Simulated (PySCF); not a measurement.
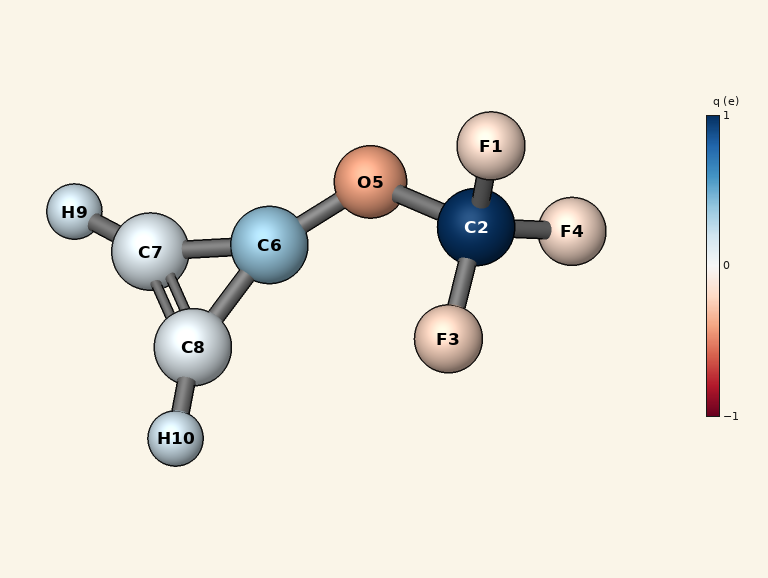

Atoms are coloured by their Mulliken charges. The species has charge +1 and is a spin singlet. The geometry was computed by an optimisation with PBE0-D3(BJ)/def2-SVP. No frequency run is at hand to confirm it as a minimum. Method: PBE0/pcSseg-1 in benzene (IEF-PCM) (PySCF 2.14.0).

Which atom carries the highest charge (most positive or least negative)?

Answer. C2 (0.99 e).

And the lowest?

Answer. O5 (−0.40 e).

List the Mulliken charges.

```json
{"atom": "F1", "value (e)": "−0.18"}
{"atom": "C2", "value (e)": "0.99"}
{"atom": "F3", "value (e)": "−0.22"}
{"atom": "F4", "value (e)": "−0.18"}
{"atom": "O5", "value (e)": "−0.40"}
{"atom": "C6", "value (e)": "0.38"}
{"atom": "C7", "value (e)": "0.11"}
{"atom": "C8", "value (e)": "0.10"}
{"atom": "H9", "value (e)": "0.19"}
{"atom": "H10", "value (e)": "0.20"}
```

Mulliken values depend strongly on the basis set and can even reverse the polarity of a bond.

Run time: the PBE0/pcSseg-1 NMR shielding run behind this (10 atoms in its input) needed 13 s (wall time) on one thread of Intel Xeon Platinum 8488C, with a peak memory of 0.79 GiB. The host was shared with other jobs.
